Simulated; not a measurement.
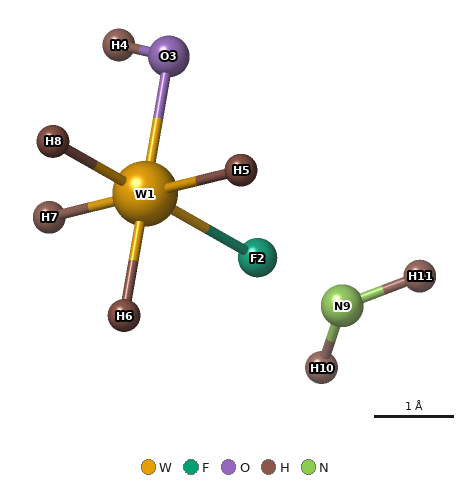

The structure as given in the input (ball-and-stick view, seen at a tilt; atoms are numbered from 1 in the order of the input). Sticks mark near contacts. Bond lengths as drawn: F–W 2.10 Å, H–N 1.06 Å, H–O 1.01 Å, H–W 1.72 Å and O–W 1.94 Å.

## Geometry relaxation, with input and output: WNH7OF (part 1 of 2)

- system: WNH7OF, multiplicity 2
- method: UKS PBE-D4/def2-SVP

The run did not end well. The input holds or restrains some coordinates. It belongs to a series of runs on one base structure; here: pulled along the bonds that form and break, towards end A.

**Output**
```
The last accepted step is kept in [file] (removed where the run ends without a failure and the disk answers)
Engine: dft, aarch64-unknown-linux-gnu
Functional definition: PBE
  parameter kappa = 0.804
  parameter beta = 0.06672455060314922
  exchange = pbe_x(kappa = kappa, mu = beta*pi^2/3)
  correlation = pbe_c(beta = beta)
1176 factors; their error is unknown
mean field evaluation 1: about -8165.2579 eV, gradient 4.7e1 eV
mean field evaluation 2: about -7977.7895 eV, gradient 1.7e2 eV
mean field evaluation 4: about -8078.1298 eV, gradient 1.1e2 eV
mean field evaluation 8: about -8175.1130 eV, gradient 1.8e-1 eV
mean field evaluation 16: about -8175.0536 eV, gradient 1.8e-3 eV
mean field evaluation 32: about -8174.1962 eV, gradient 5.9e0 eV
mean field evaluation 64: about -8173.6710 eV, gradient 1.2e1 eV
mean field evaluation 96: about -8174.5907 eV, gradient 2.0e0 eV
mean field -8175.05356352 eV, -300.4276772090 hartree, gradient 3.4e-6 eV, S^2 0.914547; 10 other end points of the search recorded, 0 dependent functions left out
the calculation of the forces begins
reference -8175.05362949 eV, -300.4276796332 hartree; 23, 22 occupied and 86, 87 virtual orbitals, 1176 factors
relax step   1: F+E_penalty+E_count = -8175.23962585 eV  Δ(F+E_penalty+E_count) = +0.000e0 eV  max|allowed force component| = 4.325e0 eV/Å  E_restraint = 13.08750000 eV  max|allowed force component, restraints' pulls added| = 3.053e1 eV/Å  Δτ_max = 0.0000 Å  (448 SCF iters, accepted)
  distance F 1 - N 8 = 1.5800 Å
  distance W 0 - F 1 = 2.1000 Å
these checks for a lower state are left out or cut short: starts, cluster_reference, orbital_swaps, neighbouring_geometries, increment
1176 factors; their error is unknown
mean field evaluation 128: about -8176.4631 eV, gradient 2.1e-1 eV
mean field -8176.58297110 eV, -300.4838819010 hartree, gradient 3.3e-5 eV, S^2 1.049162; 0 other end points of the search recorded, 0 dependent functions left out
[... from here on the field's lines of each further geometry are left out, up to the last ...]
relax step   2: F+E_penalty+E_count = -8176.76529211 eV  Δ(F+E_penalty+E_count) = -1.526e0 eV  max|allowed force component| = 1.996e0 eV/Å  E_restraint = 4.93444450 eV  max|allowed force component, restraints' pulls added| = 2.097e1 eV/Å  Δτ_max = 0.1950 Å  (98 SCF iters, accepted)
relax step   3: F+E_penalty+E_count = -8177.21597315 eV  Δ(F+E_penalty+E_count) = -4.507e-1 eV  max|allowed force component| = 2.955e0 eV/Å  E_restraint = 0.66472698 eV  max|allowed force component, restraints' pulls added| = 4.017e0 eV/Å  Δτ_max = 0.1949 Å  (86 SCF iters, accepted)
relax step   4: F+E_penalty+E_count = -8178.55741049 eV  Δ(F+E_penalty+E_count) = -1.341e0 eV  max|allowed force component| = 2.400e0 eV/Å  E_restraint = 0.01063485 eV  max|allowed force component, restraints' pulls added| = 1.745e0 eV/Å  Δτ_max = 0.1928 Å  (60 SCF iters, accepted)
relax step   5: F+E_penalty+E_count = -8179.57399069 eV  Δ(F+E_penalty+E_count) = -1.017e0 eV  max|allowed force component| = 2.330e0 eV/Å  E_restraint = 0.00097239 eV  max|allowed force component, restraints' pulls added| = 2.570e0 eV/Å  Δτ_max = 0.1946 Å  (49 SCF iters, accepted)
relax step   6: F+E_penalty+E_count = -8180.43841275 eV  Δ(F+E_penalty+E_count) = -8.644e-1 eV  max|allowed force component| = 1.056e0 eV/Å  E_restraint = 0.00016425 eV  max|allowed force component, restraints' pulls added| = 1.049e0 eV/Å  Δτ_max = 0.1940 Å  (41 SCF iters, accepted)
relax step   7: F+E_penalty+E_count = -8180.78473129 eV  Δ(F+E_penalty+E_count) = -3.463e-1 eV  max|allowed force component| = 2.082e0 eV/Å  E_restraint = 0.05613307 eV  max|allowed force component, restraints' pulls added| = 1.637e0 eV/Å  Δτ_max = 0.1993 Å  (41 SCF iters, accepted)
relax step   8: F+E_penalty+E_count = -8180.99434098 eV  Δ(F+E_penalty+E_count) = -2.096e-1 eV  max|allowed force component| = 9.473e-1 eV/Å  E_restraint = 0.02016953 eV  max|allowed force component, restraints' pulls added| = 6.032e-1 eV/Å  Δτ_max = 0.2000 Å  (42 SCF iters, accepted)
relax step   9: F+E_penalty+E_count = -8181.20507640 eV  Δ(F+E_penalty+E_count) = -2.107e-1 eV  max|allowed force component| = 1.185e0 eV/Å  E_restraint = 0.02060410 eV  max|allowed force component, restraints' pulls added| = 1.185e0 eV/Å  Δτ_max = 0.1962 Å  (43 SCF iters, accepted)
relax step  10: F+E_penalty+E_count = -8181.35979394 eV  Δ(F+E_penalty+E_count) = -1.547e-1 eV  max|allowed force component| = 1.073e0 eV/Å  E_restraint = 0.01281588 eV  max|allowed force component, restraints' pulls added| = 7.161e-1 eV/Å  Δτ_max = 0.1991 Å  (42 SCF iters, accepted)
relax step  11: F+E_penalty+E_count = -8181.42081830 eV  Δ(F+E_penalty+E_count) = -6.102e-2 eV  max|allowed force component| = 9.590e-1 eV/Å  E_restraint = 0.02030335 eV  max|allowed force component, restraints' pulls added| = 9.590e-1 eV/Å  Δτ_max = 0.1950 Å  (42 SCF iters, accepted)
relax step  12: F+E_penalty+E_count = -8181.45150162 eV  Δ(F+E_penalty+E_count) = -3.068e-2 eV  max|allowed force component| = 8.106e-1 eV/Å  E_restraint = 0.01813455 eV  max|allowed force component, restraints' pulls added| = 2.320e-1 eV/Å  Δτ_max = 0.1999 Å  (39 SCF iters, accepted)
relax step  13: F+E_penalty+E_count = -8181.47790017 eV  Δ(F+E_penalty+E_count) = -2.640e-2 eV  max|allowed force component| = 5.688e-1 eV/Å  E_restraint = 0.02109955 eV  max|allowed force component, restraints' pulls added| = 5.884e-1 eV/Å  Δτ_max = 0.1119 Å  (36 SCF iters, accepted)
relax step  14: F+E_penalty+E_count = -8181.52663140 eV  Δ(F+E_penalty+E_count) = -4.873e-2 eV  max|allowed force component| = 8.419e-1 eV/Å  E_restraint = 0.03278420 eV  max|allowed force component, restraints' pulls added| = 1.266e0 eV/Å  Δτ_max = 0.1901 Å  (42 SCF iters, accepted)
relax step  15: F+E_penalty+E_count = -8181.60374387 eV  Δ(F+E_penalty+E_count) = -7.711e-2 eV  max|allowed force component| = 8.398e-1 eV/Å  E_restraint = 0.02200832 eV  max|allowed force component, restraints' pulls added| = 1.058e0 eV/Å  Δτ_max = 0.1944 Å  (42 SCF iters, accepted)
relax step  16: F+E_penalty+E_count = -8181.75197597 eV  Δ(F+E_penalty+E_count) = -1.482e-1 eV  max|allowed force component| = 7.886e-1 eV/Å  E_restraint = 0.04641959 eV  max|allowed force component, restraints' pulls added| = 1.424e0 eV/Å  Δτ_max = 0.1948 Å  (42 SCF iters, accepted)
relax step  17: F+E_penalty+E_count = -8181.89686190 eV  Δ(F+E_penalty+E_count) = -1.449e-1 eV  max|allowed force component| = 8.946e-1 eV/Å  E_restraint = 0.02970511 eV  max|allowed force component, restraints' pulls added| = 7.711e-1 eV/Å  Δτ_max = 0.1923 Å  (41 SCF iters, accepted)
relax step  18: F+E_penalty+E_count = -8182.10139220 eV  Δ(F+E_penalty+E_count) = -2.045e-1 eV  max|allowed force component| = 8.802e-1 eV/Å  E_restraint = 0.04612193 eV  max|allowed force component, restraints' pulls added| = 9.943e-1 eV/Å  Δτ_max = 0.1955 Å  (52 SCF iters, accepted)
relax step  19: F+E_penalty+E_count = -8182.20206276 eV  Δ(F+E_penalty+E_count) = -1.007e-1 eV  max|allowed force component| = 1.043e0 eV/Å  E_restraint = 0.03856992 eV  max|allowed force component, restraints' pulls added| = 1.143e0 eV/Å  Δτ_max = 0.1949 Å  (53 SCF iters, accepted)
relax step  20: F+E_penalty+E_count = -8182.27953212 eV  Δ(F+E_penalty+E_count) = -7.747e-2 eV  max|allowed force component| = 9.556e-1 eV/Å  E_restraint = 0.02470473 eV  max|allowed force component, restraints' pulls added| = 4.999e-1 eV/Å  Δτ_max = 0.1999 Å  (44 SCF iters, accepted)
relax step  21: F+E_penalty+E_count = -8182.38702126 eV  Δ(F+E_penalty+E_count) = -1.075e-1 eV  max|allowed force component| = 8.347e-1 eV/Å  E_restraint = 0.06555617 eV  max|allowed force component, restraints' pulls added| = 1.682e0 eV/Å  Δτ_max = 0.1955 Å  (54 SCF iters, accepted)
relax step  22: F+E_penalty+E_count = -8182.46014396 eV  Δ(F+E_penalty+E_count) = -7.312e-2 eV  max|allowed force component| = 1.077e0 eV/Å  E_restraint = 0.04304377 eV  max|allowed force component, restraints' pulls added| = 1.077e0 eV/Å  Δτ_max = 0.1967 Å  (57 SCF iters, accepted)
relax step  23: F+E_penalty+E_count = -8182.57326772 eV  Δ(F+E_penalty+E_count) = -1.131e-1 eV  max|allowed force component| = 1.226e0 eV/Å  E_restraint = 0.02046230 eV  max|allowed force component, restraints' pulls added| = 1.173e0 eV/Å  Δτ_max = 0.1909 Å  (56 SCF iters, accepted)
the calculation of the forces begins
reference -8182.59241239 eV, -300.7047247949 hartree; 23, 22 occupied and 86, 87 virtual orbitals, 1176 factors
relax step  24: F+E_penalty+E_count = -8182.80726227 eV  Δ(F+E_penalty+E_count) = -2.340e-1 eV  max|allowed force component| = 1.278e0 eV/Å  E_restraint = 0.02059848 eV  max|allowed force component, restraints' pulls added| = 1.442e0 eV/Å  Δτ_max = 0.1960 Å  (49 SCF iters, accepted)
  distance F 1 - N 8 = 2.4930 Å
  distance W 0 - F 1 = 1.8847 Å
these checks for a lower state are left out or cut short: starts, cluster_reference, orbital_swaps, neighbouring_geometries, increment
1176 factors; their error is unknown
mean field evaluation 352: about -8182.2770 eV, gradient 8.5e1 eV
mean field -8182.87403305 eV, -300.7150741634 hartree, gradient 5.4e-5 eV, S^2 0.753612; 0 other end points of the search recorded, 0 dependent functions left out
the calculation of the forces begins
reference -8182.87409925 eV, -300.7150765961 hartree; 23, 22 occupied and 86, 87 virtual orbitals, 1176 factors
relax step  25: F+E_penalty+E_count = -8183.09249877 eV  Δ(F+E_penalty+E_count) = -2.852e-1 eV  max|allowed force component| = 1.922e0 eV/Å  E_restraint = 0.02125141 eV  max|allowed force component, restraints' pulls added| = 1.684e0 eV/Å  Δτ_max = 0.1957 Å  (42 SCF iters, accepted)
  distance F 1 - N 8 = 2.4984 Å
  distance W 0 - F 1 = 1.8829 Å
```

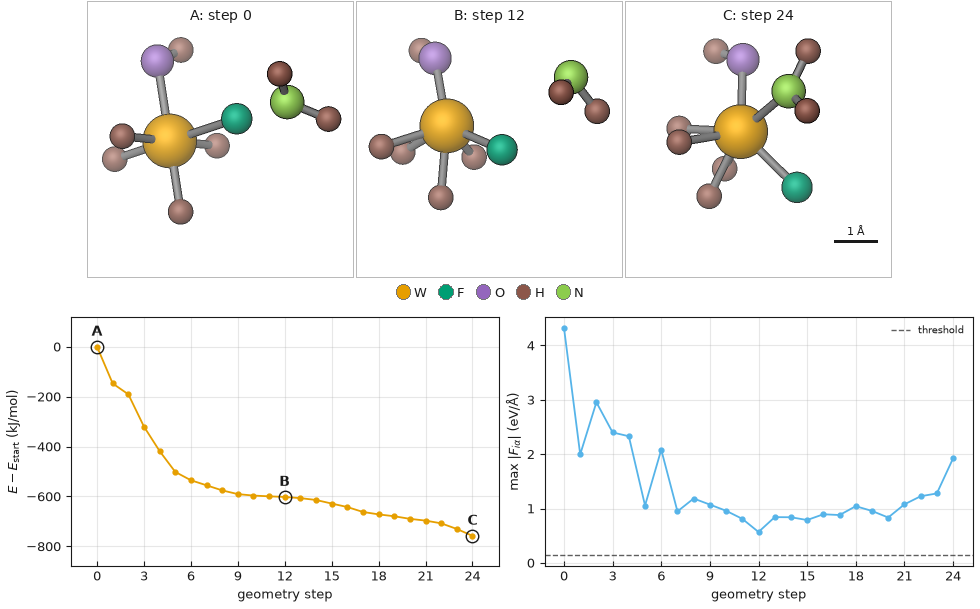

Frames of the restrained relaxation (ball-and-stick view, seen at a tilt) above the curves, on which the letters mark them (the first geometry is step 0 here and step 1 in the log).

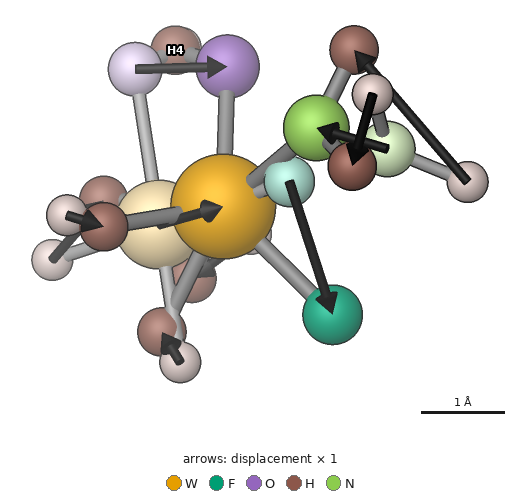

Start (faint) and end (solid) with the displacements as black arrows, at true length (ball-and-stick view, seen at a tilt). The two geometries are laid on each other by the best rigid fit. The relaxation stopped without meeting its thresholds, so the last structure isn't shown to be converged. H10 moves most after the best rigid fit: 2.14 Å. Largest moves by element: H 2.14 Å, F 1.75 Å, O 1.12 Å, W 0.97 Å, N 0.96 Å. Among the contacts that change: W1–N9 3.680 → 2.002 Å, W1–F2 2.100 → 1.883 Å, W1–H7 1.720 → 1.783 Å, W1–H8 1.720 → 1.756 Å. New bonds form: W1–N9 (3.68 → 2.00 Å). Among the angles that change: H5–W1–H7 180.0° → 101.5°, O3–W1–H6 180.0° → 131.0°, H6–W1–H7 90.0° → 43.8°. After 24 geometry steps the energy has fallen by 757.7 kJ/mol. The largest force component goes from 4.3 to 1.9 eV/Å. (Atoms are counted from 1 in the order of the input.)

Timing: the PBE-D4/def2-SVP relaxation behind this (11 atoms in its input) lasted 64 s of wall time on 4 threads of Arm Neoverse V2, with a peak memory of 0.29 GiB. Launch command: `dft run input.yaml --threads 4 --pin off --max-ram 5120MiB --backend cpu --events-out ev --progress --plain --runs-dir out`. The host was shared, so the time is rough. The program was a development build.
